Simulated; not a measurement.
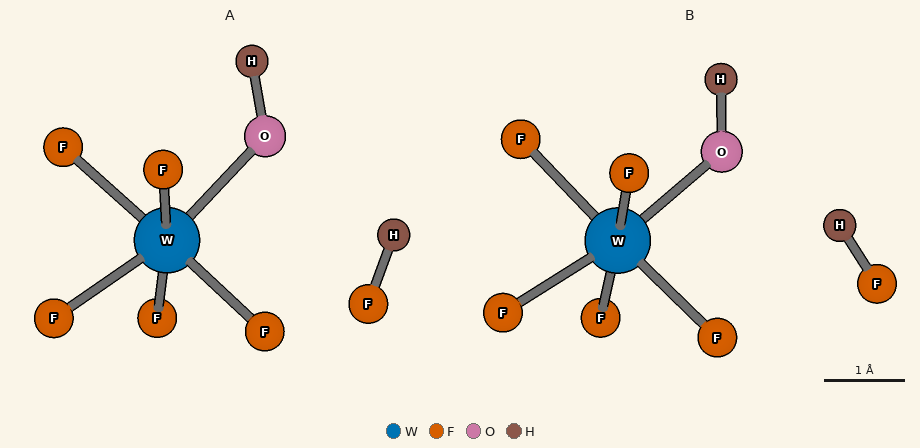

Two geometries of WH2OF6, drawn at one scale. One is the start of a relaxation, the other its converged end. Style: ball-and-stick. Shown at a tilt.

These are results of an electronic-structure code, RKS PBE0-D4/def2-SVP, not measurements. Settings: no spin polarisation; force threshold 0.03 eV/Å; at most 50 steps.

Which geometry has the lower energy?

Structure B is the relaxed one. The run was meant to prepare an end point of a later path (reaction) calculation, from a guessed geometry; whether the relaxed structure still is that end point isn't judged here. After 8 geometry steps the energy has fallen by 2.90 kcal/mol. The largest force component goes from 0.71 to 0.026 eV/Å. The atom that moves furthest after the best rigid fit is an F atom (0.67 Å). Largest moves by element: F 0.67 Å, H 0.36 Å, O 0.21 Å, W 0.12 Å. Near-neighbour distances that change, for instance: F–W 3.059 → 3.691 Å, O–W 1.905 → 1.874 Å, F–W 1.861 → 1.854 Å, F–W 1.837 → 1.842 Å. Bond angles that change, for instance: W–O–H 127.3° → 133.7°, F–W–O 97.5° → 92.5°, F–W–O 168.7° → 172.2°. The run took 33 s on 4 threads of Arm Neoverse V1, with other jobs on the host, peak memory 0.43 GiB.

Limits of the set-up: the start holds two separate molecules, 2.2 Å apart at their closest, whose relative position is a soft coordinate.
